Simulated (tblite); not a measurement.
# Energy and gradient calculation of SiPH5O2 (charge +1)

System: SiPH5O2, charge +1, multiplicity 2.
Method: GFN2-xTB, R-SCC (tblite 0.8.0).

The geometry is that of the parent species in another charge or spin state. The geometry comes from this level: GFN2-xTB.

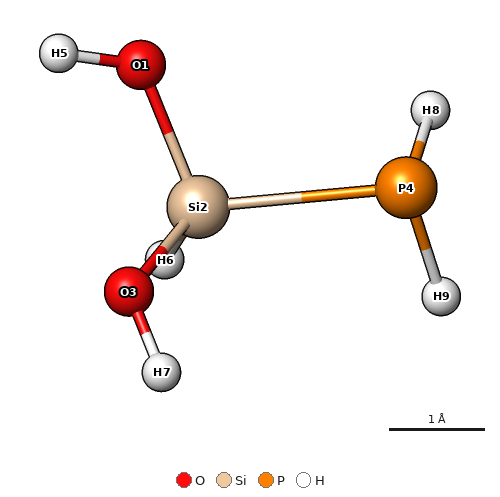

**Figure 1.** The input geometry (ball-and-stick view, seen at an oblique angle; atoms are numbered from 1 in the order of the input). Bond lengths as drawn: H–O 0.95 Å, H–P 1.38 to 1.39 Å, H–Si 1.46 Å, O–Si 1.62 to 1.63 Å and P–Si 2.24 Å.

Results in brief

- outcome: converged
- total energy: −14.539919 hartree
- basis functions: 31
- largest force: 2.728 eV/Å
- hardware: 1 thread of Intel Xeon @ 2.50GHz (Skylake/Cascade Lake), 189 GiB of memory available, shared host
- wall time: 0.67 s
- peak memory: 0.067 GiB

Notes

The record of the run, not the program, notes: no spin polarisation.

Input file (script.py)
```python
import json
import numpy as np
from tblite.interface import Calculator
from tblite.interface import symbols_to_numbers

symbols = list(map(str, np.loadtxt("start.xyz", skiprows=2, usecols=0, dtype=str, ndmin=1)))
numbers = np.array(symbols_to_numbers(symbols))
positions = np.loadtxt("start.xyz", skiprows=2, usecols=(1, 2, 3), ndmin=2) / 0.5291772

calculator = Calculator("GFN2-xTB", numbers, positions, charge=1, uhf=1)
calculator.set("verbosity", 0)
calculator.set("accuracy", 0.1)
res = calculator.singlepoint()

print(f"E(total): {res.get('energy') * 627.5095:.8f} kcal/mol")
eps = np.atleast_2d(res.get("orbital-energies")) * 27.211386
occ = np.atleast_2d(res.get("orbital-occupations"))
filled = occ.sum(axis=0) if eps.shape[0] == 1 else occ[0]
homo = np.nonzero(filled > 0.5)[0].max()
print("  MO   occupation   energy/eV")
for i in range(max(0, homo - 4), min(eps.shape[1], homo + 5)):
    print(f"{i + 1:4d} {filled[i]:10.4f} {eps[0, i]:12.4f}")
mu = res.get("dipole") * 2.541746
print(f"Dipole moment: {np.linalg.norm(mu):.4f} D, components " + " ".join(f"{c:.4f}" for c in mu))
q = res.get("charges")
g = res.get("gradient")
print("atom     charge      dE/dx        dE/dy        dE/dz   (Eh/bohr)")
for i, s in enumerate(symbols):
    print(f"{s:<2}{i + 1:<3} {q[i]:9.4f} {g[i, 0]:12.7f} {g[i, 1]:12.7f} {g[i, 2]:12.7f}")
print(f"gradient norm {np.linalg.norm(g):.6f} Eh/bohr")
out = {k: np.asarray(res.get(k)).tolist() for k in ("energy", "gradient", "charges", "dipole", "orbital-energies", "orbital-occupations")}
out.update(symbols=symbols, positions=(positions * 0.529177210903).tolist())
json.dump(out, open("results.json", "w"))
```

File start.xyz
```
9
start geometry
O     -0.598440     0.732470    -1.513690
Si     0.207740     0.343260    -0.166420
O      1.601890    -0.349340    -0.656660
P     -1.084670    -1.145630     0.891320
H     -0.114980     0.885170    -2.321200
H      0.531970     1.560420     0.580470
H      2.142750    -0.850900    -0.055190
H     -2.132590    -0.271040     1.092610
H     -0.553670    -0.904410     2.148760
```

Run as:
```bash
python script.py
```

Log
```
E(total): -9123.93702693 kcal/mol
  MO   occupation   energy/eV
   9     2.0000     -18.0793
  10     2.0000     -17.9642
  11     2.0000     -17.6819
  12     2.0000     -17.2871
  13     1.0000     -15.9406
  14     0.0000     -10.7422
  15     0.0000     -10.6548
  16     0.0000      -9.5130
  17     0.0000      -8.5793
Dipole moment: 3.3671 D, components -0.5519 -0.8540 3.2099
atom     charge      dE/dx        dE/dy        dE/dz   (Eh/bohr)
O 1     -0.4049   -0.0067081    0.0043468   -0.0216422
Si2      0.5699   -0.0271840   -0.0115309    0.0440642
O 3     -0.4135    0.0212600   -0.0048215   -0.0126555
P 4      0.2658    0.0043543   -0.0012129   -0.0055792
H 5      0.3701    0.0022162    0.0001801    0.0069475
H 6      0.0914    0.0055973    0.0036314   -0.0056180
H 7      0.3530   -0.0083889    0.0024141    0.0015861
H 8      0.0947    0.0092654    0.0017559   -0.0006183
H 9      0.0735   -0.0004121    0.0052368   -0.0064847
gradient norm 0.066331 Eh/bohr
```

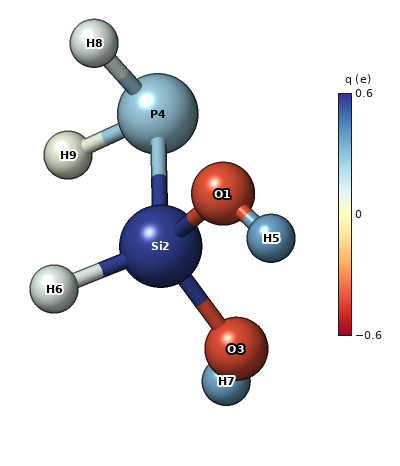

**Figure 2.** Mulliken charges, as the colour of each atom (ball-and-stick view, seen at a tilt; atoms are numbered from 1 in the order of the input). By element: O −0.41 to −0.40, Si +0.57, P +0.27 and H +0.07 to +0.37 e.
